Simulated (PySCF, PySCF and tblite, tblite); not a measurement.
# C7H11N: a path driven as ring inversion, and NMR exchange

How fast is ring inversion in C7H11N (`[C-]#[N+]C1CCCCC1`), and when do the exchanging lines merge?

Programs: PySCF 2.14.0 with density-fitted response routines of our own, and tblite 0.8.0. All values are computed, except where a source is named. Atoms count from 0 throughout.

## (1) The starting structure

19 atoms, charge 0, multiplicity 1; geometry from: force field or distance geometry start.

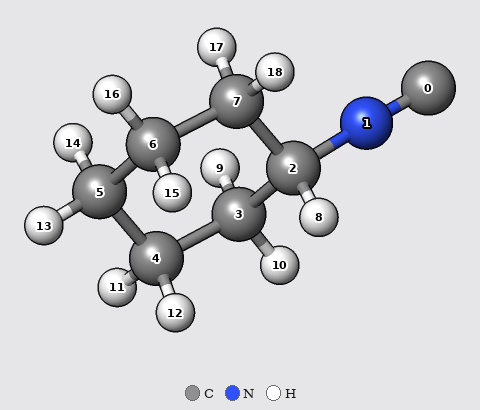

The starting geometry (carbon grey, nitrogen blue, hydrogen white), atoms numbered.

## (2) GFN2-xTB relaxation, start minimum

The job: settings as JSON, then the geometry in Å.

```
{"job": {"xc": "GFN2-xTB", "basis": "xTB", "kind": "relax"}, "charge": 0, "multiplicity": 1}
C      3.685600     0.603800    -0.271300
N      2.551500     0.434800     0.014300
C      1.195200     0.211600     0.400800
C      0.725000    -1.156400    -0.090200
C     -0.753500    -1.400600     0.224500
C     -1.631100    -0.288200    -0.360500
C     -1.169600     1.092400     0.113200
C      0.313600     1.331500    -0.177600
H      1.135500     0.246700     1.494500
H      0.895100    -1.260600    -1.157000
H      1.324500    -1.946900     0.396500
H     -1.067100    -2.367500    -0.196000
H     -0.905500    -1.453300     1.312600
H     -2.665600    -0.451900    -0.069600
H     -1.593000    -0.316900    -1.451600
H     -1.345400     1.179500     1.208900
H     -1.772700     1.868200    -0.364600
H      0.453200     1.383500    -1.267900
H      0.614500     2.299600     0.233400
```

On the command line:

```bash
$ OMP_NUM_THREADS=1 python ens_run.py task.json out
```

The driver reads the study from task.json and runs its stages one after another.

What it wrote:

```text
step      E/eV     max force
  0    -638.59308    2.124
  1    -638.57349    4.565
  2    -638.63793    0.501
  3    -638.64385    0.351
  4    -638.65219    0.187
  5    -638.65498    0.140
  6    -638.65664    0.152
  7    -638.65851    0.138
  8    -638.66035    0.112
  9    -638.66179    0.095
 10    -638.66295    0.082
 11    -638.66424    0.098
 12    -638.66565    0.107
 13    -638.66682    0.076
 14    -638.66754    0.055
 15    -638.66800    0.046
 16    -638.66837    0.048
 17    -638.66864    0.040
 18    -638.66885    0.040
 19    -638.66905    0.042
 20    -638.66929    0.044
 21    -638.66957    0.042
 22    -638.66981    0.037
 23    -638.66998    0.026
 24    -638.67010    0.024
 25    -638.67019    0.019
 26    -638.67025    0.020
 27    -638.67028    0.013
 28    -638.67031    0.014
 29    -638.67034    0.012
 30    -638.67037    0.013
 31    -638.67039    0.014
 32    -638.67041    0.015
 33    -638.67044    0.017
 34    -638.67046    0.012
 35    -638.67048    0.010
 36    -638.67049    0.008
 37    -638.67050    0.008
 38    -638.67051    0.009
 39    -638.67052    0.006
 40    -638.67053    0.005
 41    -638.67053    0.005
 42    -638.67054    0.005
 43    -638.67054    0.007
 44    -638.67055    0.006
 45    -638.67056    0.007
 46    -638.67057    0.008
 47    -638.67058    0.010
 48    -638.67059    0.011
 49    -638.67061    0.008
 50    -638.67061    0.005
 51    -638.67062    0.006
 52    -638.67063    0.006
 53    -638.67063    0.004
 54    -638.67063    0.002
```

The energy fell by 0.078 eV, and the atoms moved 0.05 Å (root mean square).

## (3) Relaxed scan, ring torsion 5 driven

The job: settings as JSON, then the geometry in Å.

```
{"job": {"xc": "GFN2-xTB", "basis": "xTB", "coordinate": [["t", [6, 7, 2, 3], 1.0]], "kind": "drive"}, "charge": 0, "multiplicity": 1}
C      3.630705     0.598721    -0.224770
N      2.520419     0.424905     0.073465
C      1.173083     0.212550     0.401099
C      0.720800    -1.159952    -0.108081
C     -0.748235    -1.387132     0.234052
C     -1.615873    -0.283962    -0.365268
C     -1.161186     1.083740     0.136344
C      0.306240     1.320383    -0.206273
H      1.091453     0.242217     1.496575
H      0.860374    -1.199004    -1.191194
H      1.341580    -1.939580     0.339144
H     -1.064370    -2.359994    -0.146449
H     -0.871188    -1.396687     1.319896
H     -2.661456    -0.448353    -0.098430
H     -1.539900    -0.314225    -1.454586
H     -1.294159     1.136284     1.219771
H     -1.771631     1.868727    -0.313465
H      0.439523     1.319166    -1.290889
H      0.634018     2.291447     0.171597
```

What it wrote:

```text
point  coordinate     E/eV
  0     44.300     -638.61606
  1     30.200     -638.49354
  2     15.600     -638.35344
  3      0.600     -638.24999
  4    -14.600     -638.22265
  5    -29.700     -638.27655
  6    -44.200     -638.36499
  7    -58.100     -638.42736
```

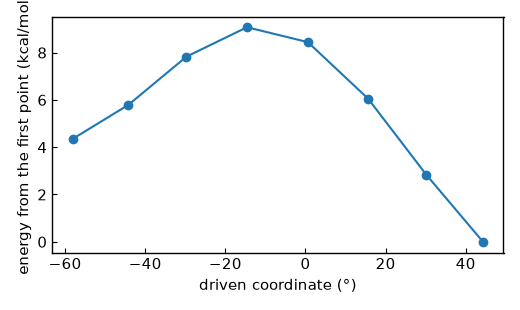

Energy along the scan.

## (4) Relaxed scan, ring torsion 2 driven

The job: settings as JSON, then the geometry in Å.

```
{"job": {"xc": "GFN2-xTB", "basis": "xTB", "coordinate": [["t", [3, 4, 5, 6], 1.0]], "kind": "drive"}, "charge": 0, "multiplicity": 1}
C      1.990686     0.622640    -2.179109
N      1.680761     0.427448    -1.075774
C      1.299770     0.189985     0.254771
C      0.752967    -1.243658     0.411606
C     -0.776298    -1.281805     0.347865
C     -1.282379    -0.270657    -0.674601
C     -0.992454     1.160715    -0.204245
C      0.255287     1.224787     0.685049
H      2.206322     0.307276     0.864078
H      1.170283    -1.862020    -0.386552
H      1.093847    -1.657012     1.362358
H     -1.101079    -2.287870     0.078234
H     -1.201841    -1.049463     1.326112
H     -2.353991    -0.397396    -0.833828
H     -0.783631    -0.457263    -1.627633
H     -1.841940     1.549084     0.360304
H     -0.855946     1.803086    -1.075460
H      0.689186     2.225779     0.643963
H     -0.005433     1.017474     1.724171
```

What it wrote:

```text
point  coordinate     E/eV
  0    -53.900     -638.39113
  1    -40.300     -638.29440
  2    -26.100     -638.20099
  3    -11.600     -638.15845
  4      3.000     -638.19917
  5     17.400     -638.31963
  6     31.300     -638.46834
  7     44.800     -638.59733
  8     57.700     -638.65471
```

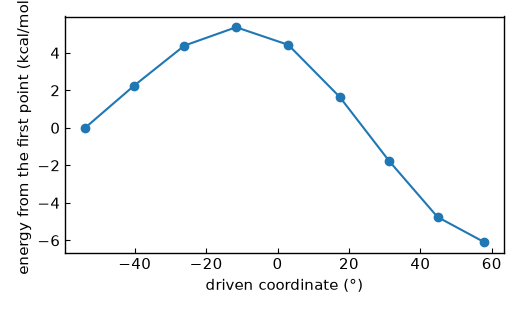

Energy along the scan.

## (5) Nudged elastic band, leg 1

The job: settings as JSON, then the geometry in Å.

```
{"job": {"xc": "GFN2-xTB", "basis": "xTB", "kind": "neb"}, "charge": 0, "multiplicity": 1}
C      3.630705     0.598721    -0.224770
N      2.520419     0.424905     0.073465
C      1.173083     0.212550     0.401099
C      0.720800    -1.159952    -0.108081
C     -0.748235    -1.387132     0.234052
C     -1.615873    -0.283962    -0.365268
C     -1.161186     1.083740     0.136344
C      0.306240     1.320383    -0.206273
H      1.091453     0.242217     1.496575
H      0.860374    -1.199004    -1.191194
H      1.341580    -1.939580     0.339144
H     -1.064370    -2.359994    -0.146449
H     -0.871188    -1.396687     1.319896
H     -2.661456    -0.448353    -0.098430
H     -1.539900    -0.314225    -1.454586
H     -1.294159     1.136284     1.219771
H     -1.771631     1.868727    -0.313465
H      0.439523     1.319166    -1.290889
H      0.634018     2.291447     0.171597
```

What it wrote:

```text
image   E - E0 / eV
  0       0.0000
  1       0.0919
  2       0.2972
  3       0.4417
  4       0.4063
  5       0.2867
  6       0.2328
```

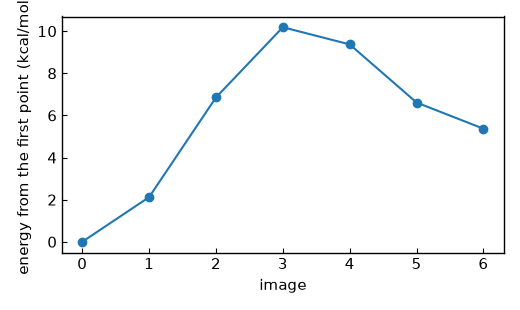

Energy along the band.

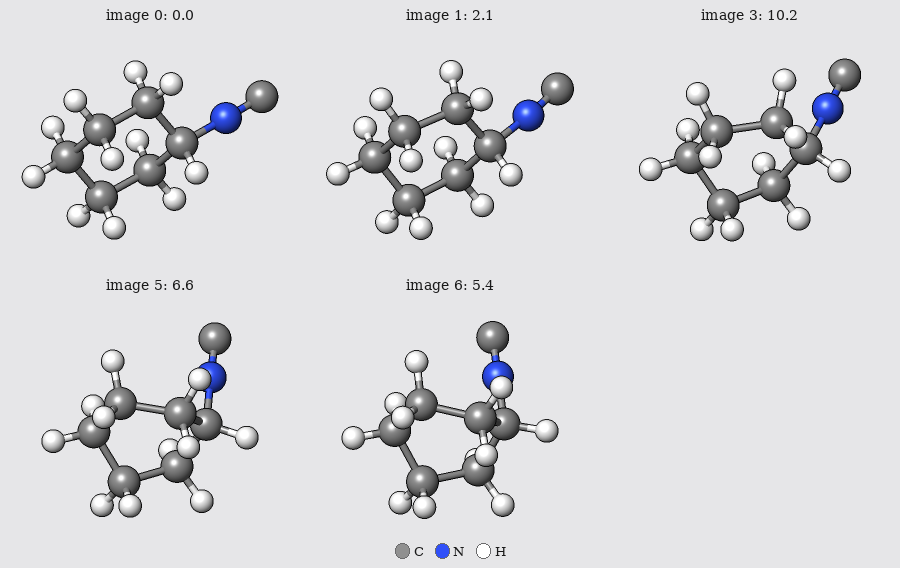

Images along the band, with energies in kcal/mol.

## (6) Saddle search, leg 1

The job: settings as JSON, then the geometry in Å.

```
{"job": {"xc": "GFN2-xTB", "basis": "xTB", "kind": "saddle"}, "charge": 0, "multiplicity": 1}
C      3.087579     0.570383    -1.425188
N      2.279854     0.392844    -0.608229
C      1.276395     0.173552     0.353680
C      0.712306    -1.246260     0.136111
C     -0.790815    -1.327594     0.351791
C     -1.464383    -0.323103    -0.571606
C     -1.194338     1.083890    -0.054845
C      0.277895     1.361979     0.305844
H      1.781796     0.204616     1.327731
H      0.932598    -1.554336    -0.889923
H      1.229965    -1.938599     0.802650
H     -1.128442    -2.342419     0.136585
H     -1.038760    -1.101075     1.391360
H     -2.542336    -0.489413    -0.608190
H     -1.072273    -0.440908    -1.584287
H     -1.803383     1.237987     0.838894
H     -1.523360     1.811814    -0.797808
H      0.685610     2.094467    -0.394276
H      0.294092     1.832173     1.289706
```

What it wrote:

```text
step      E/eV     max force
  0    -638.22894   0.0675
  1    -638.22514   0.0966
  2    -638.22388   0.1647
  3    -638.22535   0.1108
  4    -638.22632   0.0480
  5    -638.22654   0.1276
  6    -638.22685   0.0094
  7    -638.22723   0.0233
  8    -638.22745   0.0269
  9    -638.22756   0.0062
 10    -638.22761   0.0110
 11    -638.22763   0.0017
lowest wavenumbers (cm-1): -124.5 33.2 193.8 225.3 311.2 392.5
```

Point group C1; 1 imaginary mode, 124i cm⁻¹, carried by C7, C0, H17, H18. Steps downhill from it reached both ends.

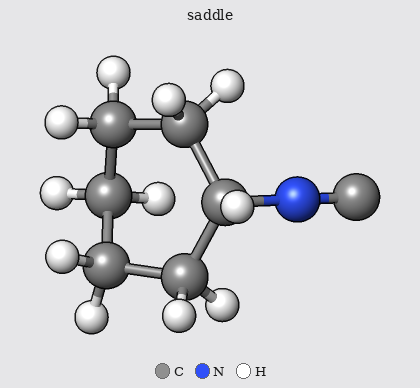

The saddle point.

## (7) Nudged elastic band, leg 2

The job: settings as JSON, then the geometry in Å.

```
{"job": {"xc": "GFN2-xTB", "basis": "xTB", "kind": "neb"}, "charge": 0, "multiplicity": 1}
C      1.990686     0.622640    -2.179109
N      1.680761     0.427448    -1.075774
C      1.299770     0.189985     0.254771
C      0.752967    -1.243658     0.411606
C     -0.776298    -1.281805     0.347865
C     -1.282379    -0.270657    -0.674601
C     -0.992454     1.160715    -0.204245
C      0.255287     1.224787     0.685049
H      2.206322     0.307276     0.864078
H      1.170283    -1.862020    -0.386552
H      1.093847    -1.657012     1.362358
H     -1.101079    -2.287870     0.078234
H     -1.201841    -1.049463     1.326112
H     -2.353991    -0.397396    -0.833828
H     -0.783631    -0.457263    -1.627633
H     -1.841940     1.549084     0.360304
H     -0.855946     1.803086    -1.075460
H      0.689186     2.225779     0.643963
H     -0.005433     1.017474     1.724171
```

What it wrote:

```text
image   E - E0 / eV
  0       0.0000
  1       0.0984
  2       0.2565
  3       0.2414
  4       0.0603
  5      -0.1532
  6      -0.2188
```

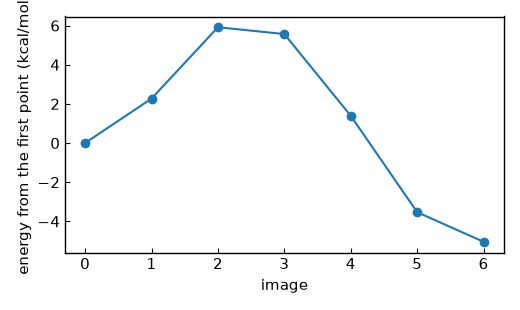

Energy along the band.

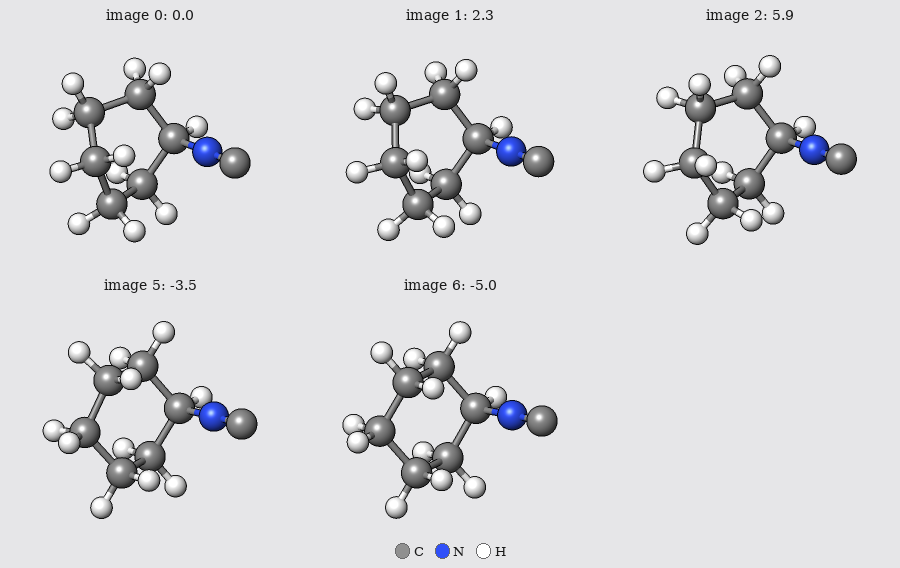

Images along the band, with energies in kcal/mol.

## (8) Saddle search, leg 2

The job: settings as JSON, then the geometry in Å.

```
{"job": {"xc": "GFN2-xTB", "basis": "xTB", "kind": "saddle"}, "charge": 0, "multiplicity": 1}
C      2.004182     0.548920    -2.171661
N      1.699951     0.410033    -1.058358
C      1.324857     0.225075     0.281116
C      0.791919    -1.194491     0.501708
C     -0.693983    -1.395314     0.144627
C     -1.457735    -0.223102    -0.505333
C     -0.903003     1.196257    -0.285250
C      0.266743     1.250714     0.688869
H      2.232759     0.359734     0.885143
H      1.412592    -1.889178    -0.067159
H      0.930881    -1.429852     1.558990
H     -0.772670    -2.245177    -0.534987
H     -1.219767    -1.680647     1.056440
H     -2.481097    -0.265575    -0.127962
H     -1.514695    -0.398222    -1.579621
H     -1.696128     1.854600     0.071643
H     -0.560673     1.595399    -1.242481
H      0.696006     2.254608     0.678755
H     -0.060138     1.026218     1.705522
```

What it wrote:

```text
step      E/eV     max force
  0    -638.18131   0.0633
  1    -638.16548   0.0918
  2    -638.15770   0.1422
  3    -638.15896   0.1230
  4    -638.16079   0.1681
  5    -638.16163   0.1990
  6    -638.16764   0.1305
  7    -638.17193   0.0886
  8    -638.17715   0.3285
  9    -638.17466   0.0648
 10    -638.17777   0.0727
 11    -638.18133   0.0196
 12    -638.18611   0.0603
 13    -638.18329   0.0148
 14    -638.18606   0.0240
 15    -638.18884   0.0260
 16    -638.19161   0.0178
 17    -638.19528   0.0410
 18    -638.19313   0.0134
 19    -638.19519   0.0183
 20    -638.19718   0.0191
 21    -638.19909   0.0140
 22    -638.20156   0.0275
 23    -638.20379   0.0311
 24    -638.20578   0.0338
 25    -638.20750   0.0344
 26    -638.20897   0.0200
 27    -638.21049   0.0579
 28    -638.20968   0.0081
 29    -638.21052   0.0197
 30    -638.21122   0.0225
 31    -638.21181   0.0133
 32    -638.21242   0.0393
 33    -638.21210   0.0051
 34    -638.21243   0.0129
 35    -638.21272   0.0142
 36    -638.21296   0.0079
 37    -638.21324   0.0251
 38    -638.21309   0.0032
lowest wavenumbers (cm-1): -198.5 26.0 176.3 216.2 307.1 363.5
```

Point group C1; 1 imaginary mode, 198i cm⁻¹, carried by C4, C3, H11, H12. It was not shown to link both ends.

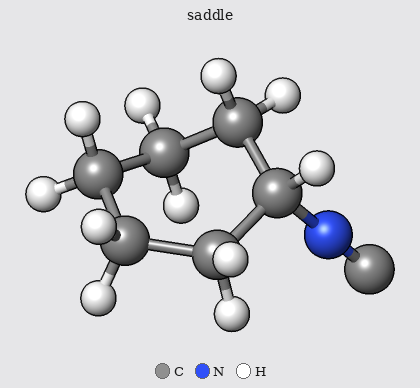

The saddle point.

## (9) Saddle search, leg 2

The job: settings as JSON, then the geometry in Å.

```
{"job": {"xc": "GFN2-xTB", "basis": "xTB", "kind": "saddle"}, "charge": 0, "multiplicity": 1}
C      1.996637     0.535732    -2.169179
N      1.704520     0.399890    -1.052257
C      1.328881     0.226536     0.287978
C      0.788752    -1.186923     0.523329
C     -0.677032    -1.409371     0.096520
C     -1.486871    -0.213287    -0.458853
C     -0.886444     1.195470    -0.307874
C      0.270129     1.257652     0.680047
H      2.234951     0.363843     0.894619
H      1.436178    -1.897224     0.004151
H      0.883024    -1.387732     1.592824
H     -0.698957    -2.196657    -0.658185
H     -1.210564    -1.798225     0.965592
H     -2.463437    -0.232115     0.027679
H     -1.665302    -0.385137    -1.521400
H     -1.663933     1.893159     0.007789
H     -0.521850     1.537609    -1.278670
H      0.701744     2.260451     0.673413
H     -0.070427     1.036330     1.692477
```

What it wrote:

```text
step      E/eV     max force
  0    -638.15845   0.0339
  1    -638.15983   0.1013
  2    -638.15931   0.0093
  3    -638.15990   0.0191
  4    -638.16074   0.0339
  5    -638.16190   0.0305
  6    -638.16410   0.0379
  7    -638.16679   0.0695
  8    -638.17028   0.0670
  9    -638.17527   0.0998
 10    -638.18113   0.1109
 11    -638.18803   0.0670
 12    -638.19380   0.1130
 13    -638.19937   0.1026
 14    -638.20395   0.1218
 15    -638.20790   0.0887
 16    -638.21054   0.1206
 17    -638.21173   0.1052
 18    -638.21255   0.0829
 19    -638.21303   0.0560
 20    -638.21320   0.2542
 21    -638.21346   0.0244
 22    -638.21372   0.0424
 23    -638.21398   0.0468
 24    -638.21429   0.0511
 25    -638.21466   0.0438
 26    -638.21529   0.0544
 27    -638.21590   0.0883
 28    -638.21677   0.0718
 29    -638.21767   0.1443
 30    -638.21746   0.0401
 31    -638.21813   0.0326
 32    -638.21885   0.0623
 33    -638.21947   0.0710
 34    -638.21992   0.0212
 35    -638.22012   0.0705
 36    -638.22014   0.0102
 37    -638.22021   0.0161
 38    -638.22023   0.0014
lowest wavenumbers (cm-1): -153.6 40.6 181.6 226.3 307.1 380.3
```

Point group C1; 1 imaginary mode, 154i cm⁻¹, carried by C3, H9, H10, C4. It was not shown to link both ends.

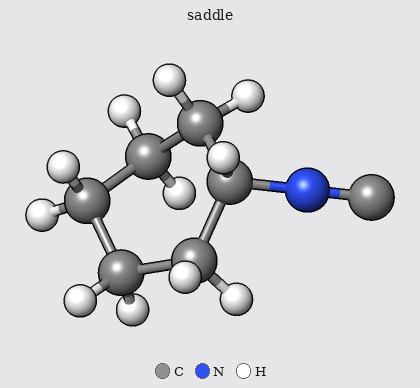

The saddle point.

## (10) Shieldings, start: PBE0/pcSseg-1

The job: settings as JSON, then the geometry in Å.

```
{"job": {"kind": "nmr", "xc": "PBE0", "basis": "pcSseg-1", "pop": false}, "charge": 0, "multiplicity": 1}
C      3.630705     0.598721    -0.224770
N      2.520419     0.424905     0.073465
C      1.173083     0.212550     0.401099
C      0.720800    -1.159952    -0.108081
C     -0.748235    -1.387132     0.234052
C     -1.615873    -0.283962    -0.365268
C     -1.161186     1.083740     0.136344
C      0.306240     1.320383    -0.206273
H      1.091453     0.242217     1.496575
H      0.860374    -1.199004    -1.191194
H      1.341580    -1.939580     0.339144
H     -1.064370    -2.359994    -0.146449
H     -0.871188    -1.396687     1.319896
H     -2.661456    -0.448353    -0.098430
H     -1.539900    -0.314225    -1.454586
H     -1.294159     1.136284     1.219771
H     -1.771631     1.868727    -0.313465
H      0.439523     1.319166    -1.290889
H      0.634018     2.291447     0.171597
```

What it wrote:

```text
coarse grid: 15488 points
cycle   1  E = -327.5581266434  dE =  1.014e+00  |g| = 3.948e-01  |ddm| = 3.843e+00
cycle   2  E = -327.5517459145  dE =  6.381e-03  |g| = 4.381e-01  |ddm| = 7.490e-01
cycle   3  E = -327.5980605690  dE = -4.631e-02  |g| = 8.079e-02  |ddm| = 3.922e-01
cycle   4  E = -327.5988792714  dE = -8.187e-04  |g| = 5.053e-02  |ddm| = 7.675e-02
cycle   5  E = -327.5993760551  dE = -4.968e-04  |g| = 1.156e-02  |ddm| = 3.680e-02
cycle   6  E = -327.5994069801  dE = -3.093e-05  |g| = 2.523e-03  |ddm| = 1.258e-02
cycle   7  E = -327.5994084498  dE = -1.470e-06  |g| = 5.227e-04  |ddm| = 2.325e-03
final grid: 148544 points
cycle   8  E = -327.6495655734  dE = -6.308e-05  |g| = 7.919e-03  |ddm| = 4.056e-02
cycle   9  E = -327.6495591355  dE =  6.438e-06  |g| = 9.512e-03  |ddm| = 1.482e-02
cycle  10  E = -327.6495816604  dE = -2.252e-05  |g| = 1.273e-03  |ddm| = 8.273e-03
cycle  11  E = -327.6495819568  dE = -2.964e-07  |g| = 6.770e-04  |ddm| = 1.511e-03
cycle  12  E = -327.6495820516  dE = -9.484e-08  |g| = 1.039e-04  |ddm| = 4.605e-04
cycle  13  E = -327.6495820537  dE = -2.128e-09  |g| = 2.833e-05  |ddm| = 9.807e-05
cycle  14  E = -327.6495820539  dE = -1.696e-10  |g| = 5.021e-06  |ddm| = 2.510e-05
converged SCF energy = -327.6495820539

GIAO shielding tensors (ppm)
atom      isotropic    diamagn.    paramagn.     s11        s22        s33       span
  0 C        7.556     259.400    -251.844   -114.975   -112.576    250.218    365.193
  1 N       60.533     334.202    -273.669    -97.981    -81.955    361.535    459.516
  2 C      136.531     245.306    -108.775    121.084    129.069    159.440     38.357
  3 C      147.676     246.226     -98.550    137.187    146.458    159.385     22.198
  4 C      158.105     247.037     -88.932    154.551    157.148    162.616      8.065
  5 C      157.814     246.827     -89.013    153.491    156.882    163.070      9.580
  6 C      158.105     247.033     -88.928    154.551    157.151    162.613      8.062
  7 C      147.677     246.229     -98.553    137.187    146.459    159.384     22.197
  8 H       28.547      29.598      -1.050     24.184     29.436     32.022      7.839
  9 H       30.196      30.582      -0.386     27.154     28.977     34.456      7.302
 10 H       29.403      29.645      -0.241     24.874     28.349     34.987     10.113
 11 H       29.875      29.288       0.588     24.763     27.752     37.111     12.348
 12 H       30.515      30.467       0.048     26.727     28.549     36.269      9.542
 13 H       30.007      29.140       0.867     25.173     27.658     37.191     12.018
 14 H       30.576      30.375       0.201     27.198     28.242     36.286      9.088
 15 H       30.516      30.467       0.049     26.728     28.550     36.269      9.542
 16 H       29.876      29.286       0.589     24.762     27.753     37.112     12.349
 17 H       30.196      30.581      -0.385     27.155     28.976     34.456      7.301
 18 H       29.403      29.643      -0.240     24.873     28.348     34.987     10.114
```

It took 23 s on 1 thread of Arm Neoverse V2, shared host; peak memory 0.87 GiB.

In short: HOMO -8.39 eV, LUMO 0.89 eV; dipole 4.21 D.

(Continued in part 2 of 2.)
